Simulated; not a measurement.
# What other settings do to the phonons of Y2CO2 monolayer

Aim: a phonon run on Y2CO2 monolayer at the usual settings, then tests of other inputs against it.

Program: an electronic-structure code. Level of theory: DFT PBEsol, scalar-relativistic, plane waves, PAW; PAW set soft_1. Results are calculated unless marked as measured.

## 1. The structure

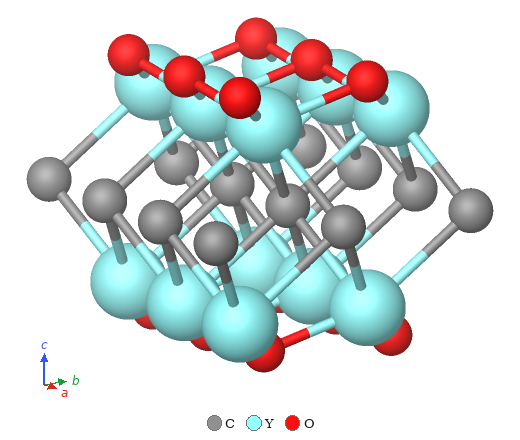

The starting structure, seen slightly off an axis (carbon grey, yttrium teal, oxygen red). 3×2×1 cells are drawn. Some periodic images of atoms are drawn too.

The cell holds 5 atoms: 1 C, 2 Y and 2 O. Its edges and angles: a = 3.492 Å, b = 3.492 Å, c = 33.706 Å, α = 90.0°, β = 90.0°, γ = 120.0°. Vacuum lies along c.

## 2. Linear response at the zone centre

The cell comes from relaxations at this level that are not shown. The zone centre comes first: it holds the modes that light can see, as far as symmetry allows. No field response is asked, since the mesh shows no gap.

Input file input.yaml:

```yaml
crystal:
  lattice:
    - [3.4919716954, 0.0, 0.0]
    - [-1.7459858477, 3.0241361975, 0.0]
    - [0.0, 0.0, 33.7057879802]
  atoms:
    - { symbol: C, position: [0.0, 0.0, 0.2966849494] }
    - { symbol: "Y", position: [0.3333333333, 0.6666666667, 0.3485361879] }
    - { symbol: "Y", position: [0.6666666667, 0.3333333333, 0.2448337109] }
    - { symbol: O, position: [0.6666666667, 0.3333333333, 0.3706391467] }
    - { symbol: O, position: [0.3333333333, 0.6666666667, 0.2227307521] }
  periodic: [true, true, false]
kpoints:
  mp_grid: { grid: [12, 12, 1] }
hamiltonian:
  xc: pbesol
  pseudopotentials: { kind: paw, paw: { folder: soft_1 }, xc_functional: pbe }
scf:
  occupations: { method: methfessel_paxton, width: 0.2 }
output:
  eigenvalues: true
phonons:
  method: dfpt
```

The run is started by

```sh
$ dft run input.yaml --threads 4 --pin off --max-ram 16384MiB --backend cpu --events-out ev --progress --plain --runs-dir out
```

Numbers of over 12 decimals in the logs are rounded to 6 here.

Output:

```text
Warning: crystal.symmetry: narrowed to the stabiliser of the run's FFT grids — unitary ops 12 → 6. A phonons.method: dfpt run fills in the rows of the dynamical matrix that it does not solve by its symmetry operations, which is exact only for operations that map its FFT grids onto themselves: filled in by any other, the frequencies could depend on the order in which like atoms are typed, or, by more than the grids' own error, on where the crystal sits among the grids' points. Excluded: 6 operations. The run can therefore solve more perturbations, solve them on more k-points, or both, and cost more. [rest of the remark cut]
Engine: dft, aarch64-unknown-linux-gnu
Pseudopotentials: kind: paw
Pseudopotential: C, paw, valence charge 4, recommended cutoff 420 eV (normal), soft_1/C.paw
Pseudopotential: Y, paw, valence charge 11, recommended cutoff 420 eV (normal), soft_1/Y.paw
Pseudopotential: O, paw, valence charge 6, recommended cutoff 420 eV (normal), soft_1/O.paw
Functional definition: PBEsol
  exchange = pbesol_x
  correlation = pbesol_c
Crystal: 5 atoms, lattice volume = 355.940 Å³
Basis set: ecut = 420 eV, 6923 PW (Γ), exchange–correlation on 48×48×480 points (8 copies of the dense FFT grid, shifted against one another)
Bands: 24, of which v1, the nominal top of the filled ones, is band 19 counted from 1 (18 counted from 0)
Symmetry: 12 space group operations
k-points: 43 of 144 (irreducible under 2 space group operations, time reversal used)
Non-local potential: C, projectors of the file, l = 0: 2, l = 1: 2, l = 2: 1
Non-local potential: Y, projectors of the file, l = 0: 3, l = 1: 2, l = 2: 2, l = 3: 1
Non-local potential: O, projectors of the file, l = 0: 2, l = 1: 2, l = 2: 1
PAW form: soft (Blöchl's): semilocal exchange-correlation on the pseudo side does not see the compensation charge
PAW frozen core: C, regenerated for the run's functional, and the local potential with it (the file was generated under x = pbe(κ = 0.804, μ = 0.219515), c = pbe(β = 0.066725))
PAW frozen core: Y, regenerated for the run's functional, and the local potential with it (the file was generated under x = pbe(κ = 0.804, μ = 0.219515), c = pbe(β = 0.066725))
PAW frozen core: O, regenerated for the run's functional, and the local potential with it (the file was generated under x = pbe(κ = 0.804, μ = 0.219515), c = pbe(β = 0.066725))
PAW one-centre angular grid: C, 110 points (default); XC on 64 Gauss nodes
PAW one-centre angular grid: Y, 590 points (default); XC on 64 Gauss nodes
PAW one-centre angular grid: O, 110 points (default); XC on 64 Gauss nodes
Initial density: superposition of atomic densities (neutral atoms: chi_scale 0, normalization atom)
Initial wavefunctions: pseudopotential atomic-orbital guess
Functional: x = pbesol(κ = 0.804, μ = 0.123457), c = pbesol(β = 0.046)
SCF iter   1: F=—  HF=-8967.102135 eV  |F-HF|=—  |Δ(HF+E_count)|=         —  Δρ=6.72e-2  dr2=1.89e1  ethr=3.10e-3  ⟨swp⟩=9.8  Hψ=7196  notcnv=0
preconditioner: auto → LDOS  [metal: Δε(μ)=0.041 eV  Ē_g=15.872 eV  σ=0.200 eV  W_gap=0.17  n_scr=20 (ndim 8)  ℏωp=11.5 eV  f_vac=0.726  D(μ)=1.45/eV (n_scr^D=8)  β→1.0]
SCF iter   2: F=—  HF=-8985.740034 eV  |F-HF|=—  |Δ(HF+E_count)|=    1.86e1  S|Δr|=    0.00e0  Δρ=1.89e-1  dr2=1.66e2  ethr=3.10e-3  ⟨swp⟩=7.6  Hψ=4100  notcnv=0  defer=33  recentre
SCF iter   3: F=—  HF=-8962.460334 eV  |F-HF|=—  |Δ(HF+E_count)|=    2.33e1  S|Δr|=    0.00e0  Δρ=1.64e-2  dr2=1.58e0  ethr=3.10e-3  ⟨swp⟩=6.4  Hψ=4271  notcnv=0
SCF iter   4: F=—  HF=-8962.102292 eV  |F-HF|=—  |Δ(HF+E_count)|=   3.58e-1  S|Δr|=    0.00e0  Δρ=3.56e-3  dr2=1.61e-1  ethr=3.10e-3  ⟨swp⟩=3.0  Hψ=2063  notcnv=0  defer=4
SCF iter   5: F=—  HF=-8962.097785 eV  |F-HF|=—  |Δ(HF+E_count)|=   4.51e-3  S|Δr|=    0.00e0  Δρ=3.10e-3  dr2=8.33e-2  ethr=4.24e-4  ⟨swp⟩=2.7  Hψ=1799  notcnv=0  defer=4
SCF iter   6: F=—  HF=-8962.089378 eV  |F-HF|=—  |Δ(HF+E_count)|=   8.41e-3  S|Δr|=    0.00e0  Δρ=1.81e-3  dr2=3.79e-2  ethr=2.19e-4  ⟨swp⟩=1.5  Hψ=1115  notcnv=0  defer=4
SCF iter   7: F=—  HF=-8962.084566 eV  |F-HF|=—  |Δ(HF+E_count)|=   4.81e-3  S|Δr|=    0.00e0  Δρ=6.78e-4  dr2=5.74e-3  ethr=9.98e-5  ⟨swp⟩=2.1  Hψ=1489  notcnv=0  defer=4
SCF iter   8: F=—  HF=-8962.083740 eV  |F-HF|=—  |Δ(HF+E_count)|=   8.27e-4  S|Δr|=    0.00e0  Δρ=3.32e-4  dr2=5.17e-4  ethr=1.51e-5  ⟨swp⟩=2.6  Hψ=1915  notcnv=0  defer=4
SCF iter   9: F=—  HF=-8962.083693 eV  |F-HF|=—  |Δ(HF+E_count)|=   4.71e-5  S|Δr|=    0.00e0  Δρ=9.27e-5  dr2=7.68e-5  ethr=1.36e-6  ⟨swp⟩=3.0  Hψ=1990  notcnv=0  defer=4
SCF iter  10: F=—  HF=-8962.083687 eV  |F-HF|=—  |Δ(HF+E_count)|=   6.11e-6  S|Δr|=    0.00e0  Δρ=8.83e-6  dr2=2.47e-7  ethr=2.02e-7  ⟨swp⟩=3.1  Hψ=1813  notcnv=0  defer=4
SCF iter  11: F=—  HF=-8962.083680 eV  |F-HF|=—  |Δ(HF+E_count)|=   6.61e-6  S|Δr|=    0.00e0  Δρ=2.17e-6  dr2=1.08e-8  ethr=6.50e-10  ⟨swp⟩=3.7  Hψ=2697  notcnv=0  defer=4
SCF iter  12: F=—  HF=-8962.083680 eV  |F-HF|=—  |Δ(HF+E_count)|=   5.58e-8  S|Δr|=    0.00e0  Δρ=4.36e-7  dr2=5.71e-10  ethr=2.84e-11  ⟨swp⟩=3.4  Hψ=2334  notcnv=0  defer=4
SCF iter  13: F=—  HF=-8962.083680 eV  |F-HF|=—  |Δ(HF+E_count)|=   6.96e-9  S|Δr|=    0.00e0  Δρ=1.05e-7  dr2=3.30e-11  ethr=1.50e-12  ⟨swp⟩=3.4  Hψ=2333  notcnv=0  defer=4
SCF iter  14: F=-8962.083680 eV  HF=-8962.083680 eV  |F-HF|=1.82e-11  |Δ(HF+E_count)|=  3.24e-10  S|Δr|=    0.00e0  Δρ=2.98e-8  dr2=1.91e-12  ethr=1.00e-12  ⟨swp⟩=20.2  Hψ=10426  notcnv=0
SCF 1 converged in 14 iterations: F = -8962.083680 eV  dr2 = 1.91e-12
  greatest PAW one-centre occupation: 0.993 electrons in one spin orbital (limit 2), on the Y atom at site 2 (counted from 0), in its partial waves of l = 0
DFPT response loops at Γ: preconditioner auto → none (partly filled bands, converged f_vac=0.757); β = 0.50; Broyden in place of MSR1
SCF converged after 14 iterations
Stability not checked: this state was not tested for a lower state beside it, because cold or Methfessel-Paxton smearing, or corrected tetrahedra, fill the levels in a way that the test cannot read (fill_not_monotonic; see scf.lower_state_search)
Free energy (F): -8962.083680 eV
Harris-Foulkes:  -8962.083680 eV  (|F-HF|=1.82e-11)
Internal energy: -8962.078210 eV  (E = F + TS)
E sigma→0 (E₀):  -8962.082313 eV
Entropy (-TS):   -0.005470 eV (-1.094 meV/atom)
Fermi energy:    -5.789698 eV
--- Per-component energies (eV) ---
  E_band       = -742.608812
  E_kinetic    = 1052.200711
  E_local      = -77921.840404  (includes V_loc(G=0)·N_el)
  E_nonlocal   = 184.886610
  E_hartree    = 38381.459098
  E_xc         = -543.431984
  E_vxc        = -650.072411  (∫ρ·V_xc dr)
  E_paw        = -5935.614149  (= ΣΔE_a)
  E_vpaw       = -170.703112  (= ΣTr[D̂ρ^β])
  E_aug_tail   = 0.001589  (compensation charges beyond the density's cutoff)
  E_ewald      = 35819.871095
  E_core_change = 0.389223  (= ΣΔE_core)
  E_smearing   = -0.005470  (= −TS)
  E_closure    = -0.000000  (closes the sum)
  Σ components = -8962.083680   (vs F -8962.083680, Δ=0.00e0)
--- Band table (eV; the first three rows and the last of 43) ---
  k-point 0: bands = [... 15 lower, -8.8249, -8.3261, -6.1012, -4.5944, -4.5944, -1.4208 (-1.4208°), -1.1046 (-1.1046°), -0.8096, ... 1 higher]
  k-point 1: bands = [... 15 lower, -8.6319, -8.2884, -5.9838, -4.9484, -4.7039, -1.4073 (-1.4073°), -1.0060 (-1.0060°), -0.7831, ... 1 higher]
  k-point 2: bands = [... 15 lower, -8.4458, -8.1778, -5.7844, -5.7072, -4.9549, -1.5335 (-1.5335°), -0.8247, -0.6534, ... 1 higher]
  k-point 42: bands = [... 15 lower, -7.9050, -7.8557, -6.7434, -6.3086, -6.0473, -1.5505, -0.8875, -0.1857, ... 1 higher]
  ° read free of the cell's end (the report's vacuum.weakly_bound_levels)
--- Phonons (Γ-DFPT): 10 representative perturbations + reference, on 43 of 144 k-points (Σ response iterations 57) ---
  ASR residual: 5.526e-5 → 0.000e0 eV/Å²; symmetrization residual: 3.767e-6 eV/Å²
  The last average, over the group as it would stand without the narrowing to the FFT grids, took up to 6.542e-7 eV/Å² of the zone centre's force constants
  ASR residual per site (eV/Å²): 5.53e-5 3.02e-5 3.02e-5 1.65e-5 1.62e-5
  Γ frequencies (cm⁻¹): 0.00 0.00 0.00 65.10 65.10 105.32 279.84 279.84 400.93 419.79 429.85 429.85 437.55 443.65 443.65
  non-analytic LO–TO correction: not included (Born effective charges unavailable; polar crystals: no LO–TO splitting at Γ)
```

Elapsed: 1.9 min, on 4 threads of Arm Neoverse V2, shared host; peak memory 1.7 GiB; 7.4 min of CPU time.

Numbers from this step:

```
gap on the k-mesh                                       : 0 eV
sum-rule residual before enforcement                    : 5.53e-5 eV/Å²
point group                                             : -3m
area per atom                                           : 2.112 Å²
highest optical mode at the zone centre (no LO-TO term) : 443.6 cm⁻¹
lowest optical zone-centre mode                         : 65.1 cm⁻¹
```

Patterns of degenerate modes are one choice out of their space. Modes at Γ, with each element's share of the kinetic energy:

| mode | frequency (cm⁻¹) | symmetry | C % | Y % | O % |
| --- | --- | --- | --- | --- | --- |
| 1 | 0.0 | acoustic | 5 | 80 | 14 |
| 2 | 0.0 | acoustic | 5 | 80 | 14 |
| 3 | 0.0 | acoustic | 5 | 80 | 14 |
| 4 | 65.1 | Eg | 0 | 86 | 14 |
| 5 | 65.1 | Eg | 0 | 86 | 14 |
| 6 | 105.3 | A1g | 0 | 86 | 14 |
| 7 | 279.8 | Eu | 93 | 7 | 0 |
| 8 | 279.8 | Eu | 93 | 7 | 0 |
| 9 | 400.9 | A2u | 46 | 18 | 36 |
| 10 | 419.8 | A1g | 0 | 14 | 86 |
| 11 | 429.9 | Eg | 0 | 14 | 86 |
| 12 | 429.9 | Eg | 0 | 14 | 86 |
| 13 | 437.6 | A2u | 49 | 1 | 50 |
| 14 | 443.6 | Eu | 2 | 13 | 85 |
| 15 | 443.6 | Eu | 2 | 13 | 85 |

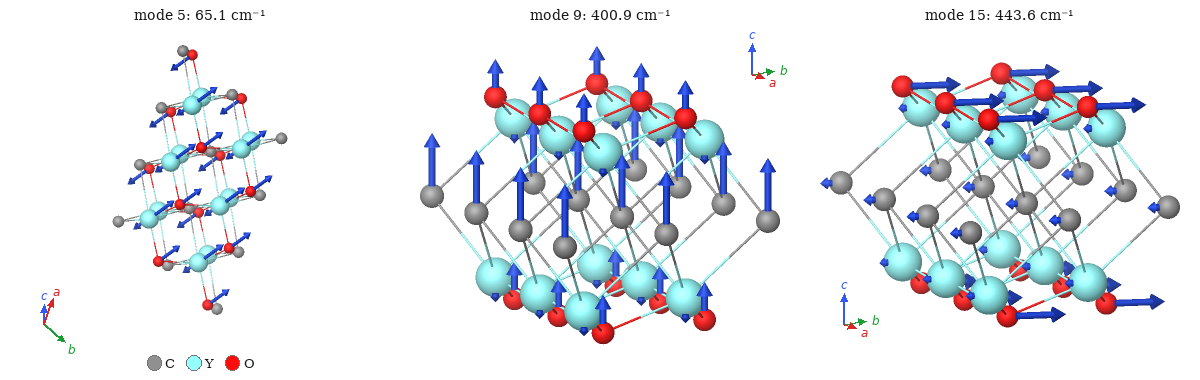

Displacement patterns of modes 5, 9 and 15 at Γ; arrows are exaggerated. 3×2×1 cells are drawn. Some periodic images of atoms are drawn too.

Before it was imposed, the acoustic sum rule was missed by 5.5e-5 eV/Å². Small misses are needed for a sound result but don't prove that mesh and cutoff are converged. The lowest optical mode is real, 65.1 cm⁻¹.

## 3. Phonons on a q mesh

Stability and thermal properties need the whole zone. Linear response on a 6×6×1 q mesh gives force constants as far as a supercell of that size would.

input.yaml, as its differences from that of step 2:

```diff
@@ -23 +23,10 @@
   method: dfpt
+  qmesh: [6, 6, 1]
+  temperatures: { t_max: 1000, t_step: 50 }
+  qpath:
+    path:
+      - [0.0, 0.0, 0.0]
+      - [0.5, 0.0, 0.0]
+      - [0.33333333, 0.33333333, 0.0]
+      - [0.0, 0.0, 0.0]
+    npoints: 10
```

Output:

```text
[...]
Crystal: 5 atoms, lattice volume = 355.940 Å³
Basis set: ecut = 420 eV, 6923 PW (Γ), exchange–correlation on 48×48×480 points (8 copies of the dense FFT grid, shifted against one another)
Bands: 24, of which v1, the nominal top of the filled ones, is band 19 counted from 1 (18 counted from 0)
Symmetry: 12 space group operations
k-points: 19 of 144 (irreducible under 6 space group operations, time reversal used)
[...]
SCF iter   1: F=—  HF=-8967.101749 eV  |F-HF|=—  |Δ(HF+E_count)|=         —  Δρ=6.72e-2  dr2=1.89e1  ethr=3.10e-3  ⟨swp⟩=9.6  Hψ=3160  notcnv=0
[...]
SCF iter  15: F=-8962.083680 eV  HF=-8962.083680 eV  |F-HF|=8.55e-11  |Δ(HF+E_count)|=  4.49e-10  S|Δr|=    0.00e0  Δρ=1.72e-8  dr2=8.66e-13  ethr=1.00e-12  ⟨swp⟩=19.8  Hψ=4517  notcnv=0
SCF 1 converged in 15 iterations: F = -8962.083680 eV  dr2 = 8.66e-13
[...]
phonons: the bands overlap, so this run is a metal and interpolates without the dipole-dipole term. If the crystal is really an insulator or semiconductor, its LO-TO splitting is missing
NSCF: frozen V_eff on 19 k-points
[...]
DFPT response loops at q = (0, 0, 0) (fractional): preconditioner auto → none (partly filled bands, converged f_vac=0.757); β = 0.50; Broyden in place of MSR1
[...]
SCF converged after 15 iterations
[...]
Free energy (F): -8962.083680 eV
[...]
Internal energy: -8962.078210 eV  (E = F + TS)
E sigma→0 (E₀):  -8962.082313 eV
Entropy (-TS):   -0.005470 eV (-1.094 meV/atom)
Fermi energy:    -5.789699 eV
[...]
--- Band table (eV; the first three rows and the last of 19) ---
  k-point 0: bands = [... 15 lower, -8.8249, -8.3261, -6.1012, -4.5944, -4.5944, -1.4208 (-1.4208°), -1.1046 (-1.1046°), -0.8096, ... 1 higher]
  k-point 1: bands = [... 15 lower, -8.6319, -8.2884, -5.9838, -4.9484, -4.7039, -1.4073 (-1.4073°), -1.0060 (-1.0060°), -0.7831, ... 1 higher]
  k-point 2: bands = [... 15 lower, -8.4458, -8.1778, -5.7844, -5.7072, -4.9549, -1.5335 (-1.5335°), -0.8247, -0.6534, ... 1 higher]
  k-point 18: bands = [... 15 lower, -7.9795, -7.9795, -6.5600, -6.5600, -6.5553, -1.7543, -0.8395, -0.2576, ... 1 higher]
  ° read free of the cell's end (the report's vacuum.weakly_bound_levels)
--- Phonons (Γ-DFPT): 10 representative perturbations + reference (Σ response iterations 55) ---
  ASR residual: 1.692e-5 → 0.000e0 eV/Å²; symmetrization residual: 3.188e-6 eV/Å²
[...]
ASR residual per site (eV/Å²): 1.69e-5 1.34e-5 1.20e-5 7.23e-6 8.57e-6
[...]
--- Phonons (arbitrary-q DFPT): 7 irreducible q on the 6×6×1 mesh ---
  q = [0.0000, 0.0000, 0.0000] (star 1, of the zone-centre solve; hermiticity 5.90e-7, symmetrization 2.00e-13, taken by the last average 7.57e-8): -0.00 0.00 0.00 65.10 65.10 105.32 279.84 279.84 400.93 419.79 429.85 429.85 437.55 443.65 443.65
  q = [0.0000, 0.1667, 0.0000] (star 6, 15 solved perturbations on 78 of 144 k-point pairs; hermiticity 7.99e-7, symmetrization 2.19e-10, taken by the last average 2.35e-7): 39.85 55.87 74.09 85.94 119.26 128.86 264.26 271.78 352.56 385.33 413.32 427.26 438.95 464.85 508.95
[...]
q = [0.1667, 0.1667, 0.0000] (star 6, 10 solved perturbations in 1110 linear systems a pass and spin channel, the states on 144 of 144 k-point pairs; hermiticity 2.61e-7, symmetrization 2.73e-10, taken by the last average 4.86e-8): 48.63 65.19 113.11 125.19 156.04 175.42 240.48 246.41 349.03 374.26 392.99 429.28 435.07 494.77 526.52
[...]
sum rule: each row above includes the acoustic sum rule's correction from the zone centre's row sums; it moved no ω² by more than (0.62 cm⁻¹)²
  mesh force constants: q→R imaginary residual 1.09e-18; ASR residual 1.692e-5 → 0.000e0 eV/Å²; symmetrization residual 1.421e-14 eV/Å²
  interpolated dispersion: 31 rows × 15 modes
  density of states and harmonic sums: on the 24×24×1 q-mesh, interpolated from the force constants of a 6×6×1 supercell (no non-analytic term)
  largest difference from the sums on the solved wave vectors: F 2.15e-2 eV, S 2.82e-5 and C_V 6.73e-6 eV/K
  zero-point energy: 0.259209 eV/cell   skipped modes (ω ≤ 0): 3   left out of the sums: 3.47e-4 of the cell's modes: C_V's classical limit lies that fraction below 3 k_B per atom; for a crystal, a wire or a layer, F and S can be off by more, and a phonons.interpolated_qmesh denser along its periods is the remedy for the sampling
```

Run time: 24 min. Hardware: 4 threads; peak memory 2.9 GiB; 1.6 h of CPU time.

This step gave:

| Property | Result |
| --- | --- |
| sum-rule residual before enforcement | 1.69e-5 eV/Å² |
| lowest frequency on the path | 0 cm⁻¹ |
| highest frequency on the path or at a solved wavevector | 537 cm⁻¹ |
| mean frequency | 278.8 cm⁻¹ |
| lowest mode on the q mesh (acoustic modes at Γ apart) | 33.75 cm⁻¹ |
| zero-point energy per atom | 51.84 meV |
| heat capacity at 300 K | 20.91 J/(mol atoms K) |
| vibrational entropy at 300 K | 25.38 J/(mol atoms K) |
| edges of the widest gap between branches, on path and mesh | 279.8, 346.2 cm⁻¹ |

Frequencies (cm⁻¹) solved at each irreducible wavevector; negative means imaginary. Frequencies by wavevector, by row:

| q in reciprocal lattice units | star | mode 1 | mode 2 | mode 3 | mode 4 | mode 13 | mode 14 | mode 15 |
| --- | --- | --- | --- | --- | --- | --- | --- | --- |
| 0 0 0 | 1 | 0 | 0 | 0 | 65.1 | 437.6 | 443.6 | 443.6 |
| 0 0.1667 0 | 6 | 39.9 | 55.9 | 74.1 | 85.9 | 438.9 | 464.9 | 508.9 |
| 0 0.3333 0 | 6 | 33.8 | 77.9 | 101.6 | 119.8 | 429.2 | 505.8 | 529.4 |
| 0 -0.5 0 | 3 | 70.6 | 101.1 | 125.9 | 134.5 | 424.8 | 506 | 537 |
| 0.1667 0.1667 0 | 6 | 48.6 | 65.2 | 113.1 | 125.2 | 435.1 | 494.8 | 526.5 |
| 0.1667 0.3333 0 | 12 | 55.5 | 90.5 | 147.9 | 155.9 | 432.8 | 509.2 | 525.2 |
| 0.3333 0.3333 0 | 2 | 39.7 | 39.7 | 133.8 | 133.8 | 440.1 | 511.1 | 511.1 |

Symmetry leaves 7 wavevectors to solve. The lowest mode among them, the acoustic zeros apart, lies at q = (0, 0.333, 0) and is real, 33.8 cm⁻¹.

(Part 1 of 2 ends here.)

[Logs are printed without paths, hosts, clocks, repeated set-up lines and the standing remarks that a program may print on its own settings, such as how far it seeks lower states.]

[Hosts, paths, dates, database ids (printed as entryN), source tags and the programs' standing remarks are cut or masked in the printed files.]
